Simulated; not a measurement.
# Sb monolayer: modes against uniaxial strain along a, the zigzag direction, with the width clamped

Aim: how do the optical modes of Sb monolayer shift and split under this strain?

Method: DFT PBE, scalar-relativistic, plane waves, PAW; PAW set soft_1.

## Step 1: Set-up

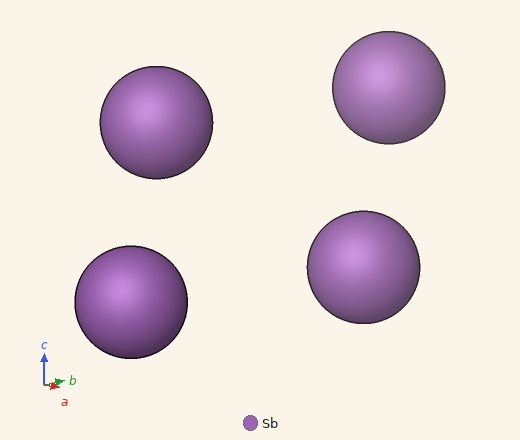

The cell as given, slightly off an axis (antimony purple). 1×2×1 cells are drawn.

The cell holds 2 atoms: 2 Sb. Cell: a = 4.120 Å, b = 4.120 Å, c = 27.080 Å, α = 90.0°, β = 90.0°, γ = 120.0°. Vacuum lies along c. The height across the vacuum is the one that the program set for its solve, not the one typed.

As a file:

```cif
data_structure
_symmetry_space_group_name_H-M 'P 1'
_symmetry_Int_Tables_number 1
_cell_length_a 4.1200
_cell_length_b 4.1200
_cell_length_c 27.0800
_cell_angle_alpha 90.000
_cell_angle_beta 90.000
_cell_angle_gamma 120.000
_cell_volume 398.08
loop_
_atom_site_label
_atom_site_type_symbol
_atom_site_fract_x
_atom_site_fract_y
_atom_site_fract_z
_atom_site_occupancy
Sb1 Sb 0.33333 0.66667 0.39956 1
Sb2 Sb 0.66667 0.33333 0.33900 1
```

## Step 2: Relaxation

Harmonic phonons are second derivatives at a point where the forces vanish, and they are wanted at zero stress, so atoms and cell are relaxed first. The program lengthens the typed cell of 20.0 Å along the normal to 27.1 Å, as its cut-off of the electrostatics needs, and moves no atom.

The input, input.yaml:

```yaml
crystal:
  lattice:
    - [4.12, 0.0, 0.0]
    - [-2.06, 3.56802, 0.0]
    - [0.0, 0.0, 20.0]
  atoms:
    - { symbol: Sb, position: [0.333333, 0.666667, 0.541] }
    - { symbol: Sb, position: [0.666667, 0.333333, 0.459] }
  periodic: [true, true, false]
kpoints:
  mp_grid: { grid: [9, 9, 1] }
hamiltonian:
  xc: pbe
  pseudopotentials: { kind: paw, paw: { folder: soft_1 } }
scf:
  occupations: { method: gaussian, width: 0.02 }
output:
  forces: true
  stress: true
  eigenvalues: true
  write_density: true
  write_potential: true
  elf: true
  volumetric_format: npy
relax:
  adjacent_minimum: "off"
  f_tol: 0.005
  max_steps: 80
  cell: { stress_2d_tol: 0.02 }
```

On the command line:

```console
$ dft run input.yaml --threads 4 --pin off --max-ram 16384MiB --backend cpu --events-out ev --progress --plain --runs-dir out
```

Numbers of over 12 decimals in the logs are rounded to 6 here.

The log of the run:

```text
Warning: crystal.periodic: the lattice vector that does not repeat stood 0.000° off the slab's normal, 20.000 Å along it as the deck builds it. The run solves the slab on a vector along the normal, 27.080 Å long, with every atom where it was (on the deck's vector they left 18.36 Å outside them, and the widest stretch free of ions among them is 1.64 Å). A fractional position that the run reports is one of the run's ce [...]
Warning: the atoms were moved onto the symmetric positions of the space group found under crystal.symmetry.tolerance 1.0e-5 (fractional; no operation is sought that the atoms, as they stand in a round, miss by more than twice it, and no atom is moved by as much as it), and the run uses the moved positions. Before a round's move an operation carried an atom to 4.12e-6 Å from where it should land, the largest such dist [...]
crystal.periodic: the lattice vector that does not repeat stood 0.000° off the slab's normal, 20.000 Å along it as the deck builds it. The run solves the slab on a vector along the normal, 27.080 Å long, with every atom where it was (on the deck's vector they left 18.36 Å outside them, and the widest stretch free of ions among them is 1.64 Å). A fractional position that the run reports is one of the run's cell, which [...]
Engine: dft, aarch64-unknown-linux-gnu
Pseudopotentials: kind: paw
Pseudopotential: Sb, paw, valence charge 15, recommended cutoff 420 eV (normal), soft_1/Sb.paw
Functional definition: PBE
  parameter kappa = 0.804
  parameter beta = 0.066725
  exchange = pbe_x(kappa = kappa, mu = beta*pi^2/3)
  correlation = pbe_c(beta = beta)
Crystal: 2 atoms, lattice volume = 398.083 Å³
Basis set: ecut = 420 eV, 7687 PW (Γ), exchange–correlation on 60×60×384 points (8 copies of the dense FFT grid, shifted against one another)
Bands: 19, of which v1, the nominal top of the filled ones, is band 15 counted from 1 (14 counted from 0)
Symmetry: 12 space group operations
Space group: P-3m1 (ITA 164), of the structure as read, at distance tolerance 7.4e-5 Å
k-points: 12 of 81
Non-local potential: Sb, projectors of the file, l = 0: 2, l = 1: 2, l = 2: 2, l = 3: 1
PAW form: soft (Blöchl's): semilocal exchange-correlation on the pseudo side does not see the compensation charge
PAW one-centre angular grid: Sb, 590 points (default); XC on 64 Gauss nodes
Initial density: superposition of atomic densities (neutral atoms: chi_scale 0, normalization atom)
Initial wavefunctions: pseudopotential atomic-orbital guess
Functional: x = pbe(κ = 0.804, μ = 0.219515), c = pbe(β = 0.066725)
iter 1 solved again at ethr=7.94e-4 eV; its pass at ethr=3.10e-3 eV (dr2=2.38e-1 eV) is discarded
SCF iter   1: F=—  HF=-12969.021536 eV  |F-HF|=—  |Δ(HF+E_count)|=         —  Δρ=7.59e-3  dr2=2.39e-1  ethr=7.94e-4  ⟨swp⟩=1.9  Hψ=2183  notcnv=0
preconditioner: auto → Resta (q_TF=auto, 1.773 Å⁻¹)  ε∞=1.5  [insulator: Δε(μ)=1.377 eV  Ē_g=7.966 eV  σ=0.020 eV  W_gap=1.00  n_scr=20 (ndim 8)  ℏωp=5.9 eV  f_vac=0.768  D(μ)=0.00/eV (n_scr^D=0)  ε∞_Penn≈1.5  vacuum switching on, ρ_ref=4.6e-3 e/Å³]
SCF iter   2: F=—  HF=-12968.994674 eV  |F-HF|=—  |Δ(HF+E_count)|=   2.69e-2  Δρ=3.97e-3  dr2=5.73e-2  ethr=7.94e-4  ⟨swp⟩=2.9  Hψ=321  notcnv=0
SCF iter   3: F=—  HF=-12968.991909 eV  |F-HF|=—  |Δ(HF+E_count)|=   2.77e-3  Δρ=5.31e-4  dr2=5.52e-4  ethr=1.91e-4  ⟨swp⟩=4.4  Hψ=498  notcnv=0  defer=1
SCF iter   4: F=—  HF=-12968.991921 eV  |F-HF|=—  |Δ(HF+E_count)|=   1.29e-5  Δρ=1.08e-4  dr2=5.92e-5  ethr=1.84e-6  ⟨swp⟩=2.9  Hψ=513  notcnv=0
SCF iter   5: F=—  HF=-12968.991964 eV  |F-HF|=—  |Δ(HF+E_count)|=   4.26e-5  Δρ=3.83e-5  dr2=6.24e-6  ethr=1.97e-7  ⟨swp⟩=3.9  Hψ=480  notcnv=0
SCF iter   6: F=—  HF=-12968.991967 eV  |F-HF|=—  |Δ(HF+E_count)|=   2.63e-6  Δρ=1.11e-5  dr2=6.12e-7  ethr=2.08e-8  ⟨swp⟩=2.5  Hψ=307  notcnv=0
SCF iter   7: F=-12968.991967 eV  HF=-12968.991967 eV  |F-HF|=3.86e-9  |Δ(HF+E_count)|=   2.17e-7  Δρ=1.55e-6  dr2=1.07e-8  ethr=3.33e-10  ⟨swp⟩=17.9  Hψ=2289  notcnv=0
SCF 1 converged in 7 iterations: F = -12968.991967 eV  dr2 = 1.07e-8
  greatest PAW one-centre occupation: 0.996 electrons in one spin orbital (limit 2), on the Sb atom at site 1 (counted from 0), in its partial waves of l = 2
relax step   1: F+E_penalty+E_count = -12968.99196693 eV  Δ(F+E_penalty+E_count) = +0.000e0 eV  max|allowed force component| = 4.751e-2 eV/Å  Δτ_max = 0.0000 Å  P = -0.008 N/m  Ω = 398.083 Å³  fix = [c, alpha, beta]  reactions: c -0.000 N/m  (7 SCF iters, dr2 threshold 1.00e-7 eV, accepted)
Crystal: 2 atoms, lattice volume = 398.786 Å³
Initial density: handed on by an earlier stage of this run
Initial wavefunctions: those handed on with the density
iter 1 solved again at ethr=1.20e-6 eV; its pass at ethr=3.10e-3 eV (dr2=3.59e-4 eV) is discarded
SCF iter   1: F=—  HF=-12968.991539 eV  |F-HF|=—  |Δ(HF+E_count)|=         —  Δρ=2.08e-4  dr2=3.66e-4  ethr=1.20e-6  ⟨swp⟩=4.0  Hψ=1815  notcnv=0
preconditioner: auto → Resta (q_TF=auto, 1.773 Å⁻¹)  ε∞=1.6  [insulator: Δε(μ)=1.345 eV  Ē_g=7.875 eV  σ=0.020 eV  W_gap=1.00  n_scr=20 (ndim 8)  ℏωp=5.9 eV  f_vac=0.777  D(μ)=0.00/eV (n_scr^D=0)  ε∞_Penn≈1.6  vacuum switching on, ρ_ref=4.5e-3 e/Å³]
SCF iter   2: F=—  HF=-12968.991426 eV  |F-HF|=—  |Δ(HF+E_count)|=   1.13e-4  Δρ=1.10e-4  dr2=3.33e-5  ethr=1.20e-6  ⟨swp⟩=3.0  Hψ=467  notcnv=0
SCF iter   3: F=—  HF=-12968.991460 eV  |F-HF|=—  |Δ(HF+E_count)|=   3.47e-5  Δρ=3.62e-5  dr2=3.30e-6  ethr=1.11e-7  ⟨swp⟩=2.0  Hψ=289  notcnv=0
iter 4 did not close the SCF: its close was put off until two iterations running show no level that it waits for move by more than its bar (scf_convergence_deferred on its scf_iter line)
SCF iter   4: F=-12968.991460 eV  HF=-12968.991460 eV  |F-HF|=7.36e-9  |Δ(HF+E_count)|=   4.11e-7  Δρ=3.94e-6  dr2=7.23e-8  ethr=4.70e-10  ⟨swp⟩=15.2  Hψ=2438  notcnv=0
SCF iter   5: F=-12968.991460 eV  HF=-12968.991460 eV  |F-HF|=1.03e-9  |Δ(HF+E_count)|=   1.64e-8  Δρ=8.08e-7  dr2=2.43e-9  ethr=2.41e-10  ⟨swp⟩=9.1  Hψ=1587  notcnv=0
SCF 2 converged in 5 iterations: F = -12968.991460 eV  dr2 = 2.43e-9
  greatest PAW one-centre occupation: 0.995 electrons in one spin orbital (limit 2), on the Sb atom at site 1 (counted from 0), in its partial waves of l = 2
relax step   2: F+E_penalty+E_count = -12968.99145991 eV  Δ(F+E_penalty+E_count) = +5.070e-4 eV  max|allowed force component| = 1.069e-1 eV/Å  Δτ_max = 0.0094 Å  P = +0.083 N/m  Ω = 398.786 Å³  energy of the carried Pulay correction = -1.204e-5 eV  fix = [c, alpha, beta]  (5 SCF iters, dr2 threshold 1.41e-7 eV, rejected (line search))
Crystal: 2 atoms, lattice volume = 398.469 Å³
iter 1 solved again at ethr=5.37e-7 eV; its pass at ethr=3.10e-3 eV (dr2=1.61e-4 eV) is discarded
SCF iter   1: F=—  HF=-12968.992119 eV  |F-HF|=—  |Δ(HF+E_count)|=         —  Δρ=1.39e-4  dr2=1.63e-4  ethr=5.37e-7  ⟨swp⟩=3.7  Hψ=1696  notcnv=0
preconditioner: auto → Resta (q_TF=auto, 1.773 Å⁻¹)  ε∞=1.6  [insulator: Δε(μ)=1.313 eV  Ē_g=7.859 eV  σ=0.020 eV  W_gap=1.00  n_scr=20 (ndim 8)  ℏωp=5.9 eV  f_vac=0.776  D(μ)=0.00/eV (n_scr^D=0)  ε∞_Penn≈1.6  vacuum switching on, ρ_ref=4.5e-3 e/Å³]
SCF iter   2: F=—  HF=-12968.992071 eV  |F-HF|=—  |Δ(HF+E_count)|=   4.78e-5  Δρ=7.42e-5  dr2=1.51e-5  ethr=5.37e-7  ⟨swp⟩=3.2  Hψ=420  notcnv=0
SCF iter   3: F=—  HF=-12968.992069 eV  |F-HF|=—  |Δ(HF+E_count)|=   2.35e-6  Δρ=2.44e-5  dr2=1.60e-6  ethr=5.03e-8  ⟨swp⟩=2.0  Hψ=285  notcnv=0
SCF iter   4: F=—  HF=-12968.992107 eV  |F-HF|=—  |Δ(HF+E_count)|=   3.81e-5  Δρ=2.85e-6  dr2=3.04e-8  ethr=5.33e-9  ⟨swp⟩=2.5  Hψ=333  notcnv=0
SCF iter   5: F=—  HF=-12968.992107 eV  |F-HF|=—  |Δ(HF+E_count)|=  9.09e-10  Δρ=6.08e-7  dr2=2.68e-9  ethr=1.01e-10  ⟨swp⟩=2.9  Hψ=451  notcnv=0
SCF iter   6: F=—  HF=-12968.992107 eV  |F-HF|=—  |Δ(HF+E_count)|=  1.38e-10  Δρ=1.61e-7  dr2=7.39e-11  ethr=8.93e-12  ⟨swp⟩=3.5  Hψ=461  notcnv=0
SCF iter   7: F=-12968.992107 eV  HF=-12968.992107 eV  |F-HF|=2.18e-11  |Δ(HF+E_count)|=  1.18e-10  Δρ=1.81e-8  dr2=2.03e-12  ethr=1.00e-12  ⟨swp⟩=9.6  Hψ=1665  notcnv=0
SCF 3 converged in 7 iterations: F = -12968.992107 eV  dr2 = 2.03e-12
relax step   3: F+E_penalty+E_count = -12968.99210674 eV  Δ(F+E_penalty+E_count) = -1.398e-4 eV  max|allowed force component| = 8.569e-4 eV/Å  Δτ_max = 0.0031 Å  P = +0.012 N/m  Ω = 398.469 Å³  energy of the carried Pulay correction = -6.628e-6 eV  fix = [c, alpha, beta]  reactions: c +0.000 N/m  (7 SCF iters, accepted)
Initial wavefunctions: pseudopotential atomic-orbital guess (no wavefunctions were taken with the density)
iter 1 solved again at ethr=1.19e-6 eV; its pass at ethr=3.10e-3 eV (dr2=3.58e-4 eV) is discarded
SCF iter   1: F=—  HF=-12968.992078 eV  |F-HF|=—  |Δ(HF+E_count)|=         —  Δρ=2.45e-6  dr2=1.79e-8  ethr=1.19e-6  ⟨swp⟩=5.0  Hψ=2648  notcnv=0
eigensolver tolerance schedule: the retry pair's looser diagonalisation over-reported the residual by 20041.44 of it (diagonalisation noise at an unbounded share of the residual, at the tolerance the schedule requests for it); recorded, not acted on — ethr = c·dr2/N_el stays at c = 1.0e-1
preconditioner: auto → Resta (q_TF=auto, 1.773 Å⁻¹)  ε∞=1.6  [insulator: Δε(μ)=1.310 eV  Ē_g=7.857 eV  σ=0.020 eV  W_gap=1.00  n_scr=20 (ndim 8)  ℏωp=5.9 eV  f_vac=0.776  D(μ)=0.00/eV (n_scr^D=0)  ε∞_Penn≈1.6  vacuum switching on, ρ_ref=4.5e-3 e/Å³]
SCF iter   2: F=—  HF=-12968.992114 eV  |F-HF|=—  |Δ(HF+E_count)|=   3.61e-5  Δρ=2.08e-6  dr2=1.84e-8  ethr=5.95e-11  ⟨swp⟩=6.3  Hψ=852  notcnv=0
SCF iter   3: F=—  HF=-12968.992114 eV  |F-HF|=—  |Δ(HF+E_count)|=   5.86e-8  Δρ=1.16e-6  dr2=4.83e-9  ethr=5.95e-11  ⟨swp⟩=2.0  Hψ=408  notcnv=0
SCF iter   4: F=—  HF=-12968.992115 eV  |F-HF|=—  |Δ(HF+E_count)|=   3.95e-7  Δρ=1.26e-7  dr2=4.30e-11  ethr=1.61e-11  ⟨swp⟩=2.2  Hψ=411  notcnv=0
SCF iter   5: F=—  HF=-12968.992115 eV  |F-HF|=—  |Δ(HF+E_count)|=   7.44e-8  Δρ=1.76e-8  dr2=3.53e-12  ethr=1.00e-12  ⟨swp⟩=3.1  Hψ=438  notcnv=0
SCF iter   6: F=-12968.992115 eV  HF=-12968.992115 eV  |F-HF|=1.74e-9  |Δ(HF+E_count)|=   6.06e-9  Δρ=1.40e-8  dr2=6.62e-13  ethr=1.00e-12  ⟨swp⟩=11.8  Hψ=1545  notcnv=0
SCF 4 converged in 6 iterations: F = -12968.992115 eV  dr2 = 6.62e-13
relax step   4: F+E_penalty+E_count = -12968.99211491 eV  Δ(F+E_penalty+E_count) = -8.165e-6 eV  max|allowed force component| = 8.486e-4 eV/Å  Δτ_max = 0.0000 Å  P = +0.012 N/m  Ω = 398.469 Å³  fix = [c, alpha, beta]  reactions: c +0.000 N/m  stress off target by 1.17e-2 N/m on what of the cell is left free  SCF on the basis re-selected at this cell (its energy is not comparable with the rows above)  (6 SCF iters)
basis re-selected at this cell: Δ(F+E_penalty+E_count) = -8.165e-6 eV, ΔP = +0.000 N/m vs the last step (what re-selecting the basis moved, of the pressure what is left beyond the Pulay correction that the steps carried, after the strain that the cell walked since its last selection, with what the two solves' SCF thresholds leave and, on support functions, any second-order correction that the steps lacked; it is no m [...]
SCF converged after 6 iterations
Free energy (F): -12968.992115 eV
Harris-Foulkes:  -12968.992115 eV  (|F-HF|=1.74e-9)
Internal energy: -12968.992115 eV  (E = F + TS)
E sigma→0 (E₀):  -12968.992115 eV
Fermi energy:    -4.187288 eV
--- Per-component energies (eV) ---
  E_band       = -757.876129
  E_kinetic    = 323.805168
  E_local      = -34692.694049  (includes V_loc(G=0)·N_el)
  E_nonlocal   = 779.330092
  E_hartree    = 16862.626900
  E_xc         = -196.391445
  E_vxc        = -179.612962  (∫ρ·V_xc dr)
  E_paw        = -9087.136949  (= ΣΔE_a)
  E_vpaw       = -713.958505  (= ΣTr[D̂ρ^β])
  E_aug_tail   = 0.000277  (compensation charges beyond the density's cutoff)
  E_ewald      = 13041.467891
  E_smearing   = -0.000000  (= −TS)
  E_closure    = 0.000000  (closes the sum)
  Σ components = -12968.992115   (vs F -12968.992115, Δ=0.00e0)
--- Forces (eV/Å), atoms counted from 1 ---
  atom   1  Sb     0.00000000    -0.00000000     0.00084861
  atom   2  Sb     0.00000000     0.00000000    -0.00084861
  max |Σ_I F_I| component: 3.70e-17 eV/Å
--- 2D stress c σ (N/m, compression-positive) ---
        0.011717       0.000000       0.000000
        0.000000       0.011717       0.000000
        0.000000       0.000000       0.000000
  P = ½ c Tr σ = 0.0117 N/m
--- Band table (eV; the first three rows and the last of 12) ---
  k-point 0: bands = [... 11 lower, -11.1358, -5.4186, -4.8421, -4.8421, -3.2537, -2.0487, -2.0487, -0.5314]
  k-point 1: bands = [... 11 lower, -11.1360, -5.9158, -5.3679, -5.1225, -2.7592, -1.9956, -1.7826, -0.3596]
  k-point 2: bands = [... 11 lower, -11.2456, -7.1998, -5.6535, -5.3345, -3.3551, -1.3984 (-1.3984°), -1.3417, -0.0375]
  k-point 11: bands = [... 11 lower, -13.2924, -8.3260, -6.6203, -6.6203, -3.3049, -1.2325, -1.2325, 1.8076]
  ° read free of the cell's end (the report's vacuum.weakly_bound_levels)
--- Relaxed structure (3 steps of the walk, 2 accepted, 1 SCFs on fresh bases) ---
  F+E_penalty+E_count = -12968.99211491 eV   max|allowed force component| = 8.486e-4 eV/Å   (the final SCF, on the basis selected at the relaxed cell)
  cell:  # Å, volume = 398.4693 Å³
    - [4.121998, 0, 0]
    - [-2.060999, 3.569755, 0]
    - [0, 0, 27.080000]
  atoms:
    - { symbol: Sb, position: [0.333333, 0.666667, 0.399442] }
    - { symbol: Sb, position: [0.666667, 0.333333, 0.339110] }
```

Run time: 7.7 s. Hardware: 4 threads of Arm Neoverse V1, shared host; peak memory 0.66 GiB.

Little changed from the start: no atom moved by 0.005 Å and no cell edge by 0.1 %.

This step gave:

```
gap on the k-mesh : 1.310 eV
area per atom     : 7.357 Å²
```

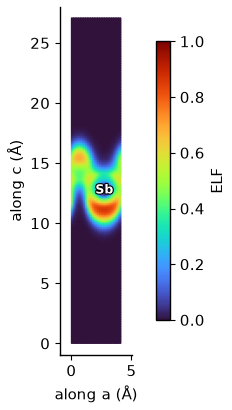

ELF in the ac plane at fractional y = 0.333, with atoms of Sb within 0.2 Å of it. It is the smooth field of the valence electrons, not physical close to the nuclei.

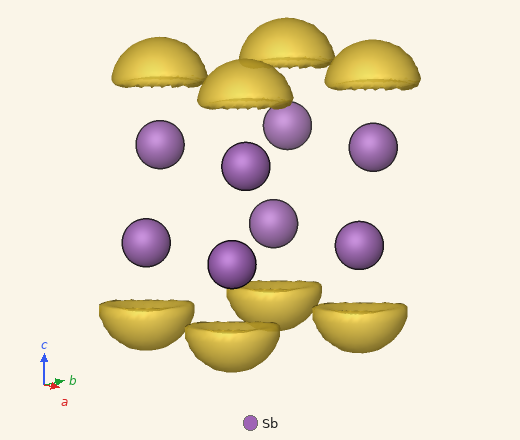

Surface of ELF = 0.78. 2×2×1 cells are drawn.

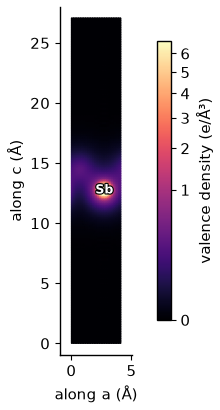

Valence density in the ac plane at fractional y = 0.333, with atoms of Sb within 0.2 Å of it. It is the smooth field of the valence electrons, not physical close to the nuclei. The colour scale is stretched toward low values.

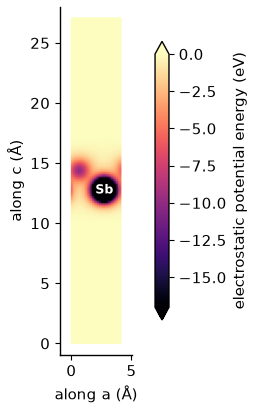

Electrostatic potential energy in the ac plane at fractional y = 0.333, with atoms of Sb within 0.2 Å of it. With pseudopotentials it is smooth inside the atoms' cores, unlike the true potential.

## Step 3: Tight relaxation

Phonons need small forces and stress, so the relaxation is finished with tight tolerances on 9×9×1 k points.

The input, input.yaml:

```yaml
crystal:
  lattice:
    - [4.1219981202, 0.0, 0.0]
    - [-2.0609990601, 3.5697550865, 0.0]
    - [0.0, 0.0, 27.08]
  atoms:
    - { symbol: Sb, position: [0.3333333333, 0.6666666667, 0.399442123] }
    - { symbol: Sb, position: [0.6666666667, 0.3333333333, 0.3391103142] }
  periodic: [true, true, false]
kpoints:
  mp_grid: { grid: [9, 9, 1] }
hamiltonian:
  xc: pbe
  pseudopotentials: { kind: paw, paw: { folder: soft_1 } }
scf:
  occupations: { method: fixed }
output:
  forces: true
  stress: true
  eigenvalues: true
relax:
  adjacent_minimum: "off"
  f_tol: 0.001
  max_steps: 60
  cell: { stress_2d_tol: 0.002 }
```

The log of the run:

```text
[...]
Crystal: 2 atoms, lattice volume = 398.469 Å³
Basis set: ecut = 420 eV, 7687 PW (Γ), exchange–correlation on 60×60×384 points (8 copies of the dense FFT grid, shifted against one another)
Bands: 19, of which v1, the nominal top of the filled ones, is band 15 counted from 1 (14 counted from 0)
Symmetry: 12 space group operations
[...]
k-points: 12 of 81
[...]
° read free of the cell's end (the report's vacuum.weakly_bound_levels)
--- Relaxed structure (4 steps of the walk, 4 accepted, 1 SCFs on fresh bases) ---
[...]
cell:  # Å, volume = 398.7128 Å³
    - [4.123258, 0, 0]
    - [-2.061629, 3.570846, 0]
    - [0, 0, 27.08]
  atoms:
    - { symbol: Sb, position: [0.333333, 0.666667, 0.399437] }
    - { symbol: Sb, position: [0.666667, 0.333333, 0.339115] }
[key lines of the parts left out:]
SCF converged after 8 iterations
Free energy (F): -12968.992117 eV
Fermi energy:    -4.845032 eV
P = ½ c Tr σ = -0.0013 N/m
```

The job ended after 8.2 s (4 threads; peak memory 0.66 GiB).

Little changed from the start: no atom moved by 0.005 Å and no cell edge by 0.1 %.

Numbers from this step:

| Property | Result |
| --- | --- |
| gap on the k-mesh | 1.313 eV |
| area per atom | 7.362 Å² |

The largest force component left is 0.70 meV/Å, within the tolerances set.

(Part 1 of 2 ends here.)

[Logs are printed without paths, hosts, clocks, repeated set-up lines and the standing remarks that a program may print on its own settings, such as how far it seeks lower states.]

[Hosts, paths, dates, database ids (printed as entryN), source tags and the programs' standing remarks are cut or masked in the printed files.]
